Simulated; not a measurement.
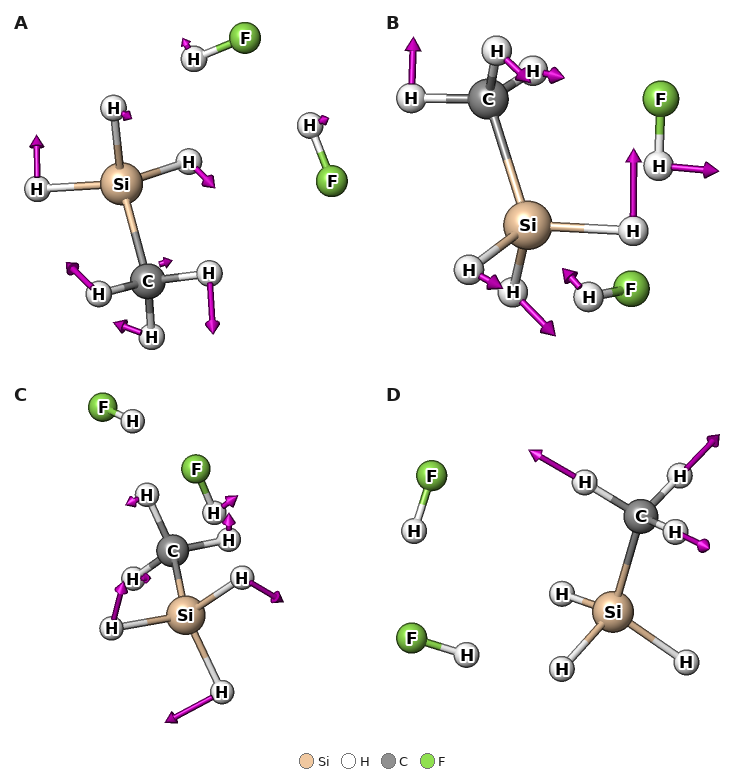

4 normal modes of one molecule or complex, as arrows. Harmonic vibrations computed with RKS PBE0-D4/def2-TZVP at a stationary point of the same level.

Match the panels to the wavenumbers 301 cm⁻¹, 525 cm⁻¹, 894 cm⁻¹, 3056 cm⁻¹.

Answer. A: 894 cm⁻¹, H–C–Si bending
B: 525 cm⁻¹, C–Si–H bending
C: 301 cm⁻¹
D: 3056 cm⁻¹, in-phase stretching of 3 C–H bonds

The PBE0-D4/def2-TZVP vibrational analysis behind this (12 atoms in its input) took 1.8 min (wall time) on 4 threads of Arm Neoverse V1. The host was shared with other jobs. The program was a development build.
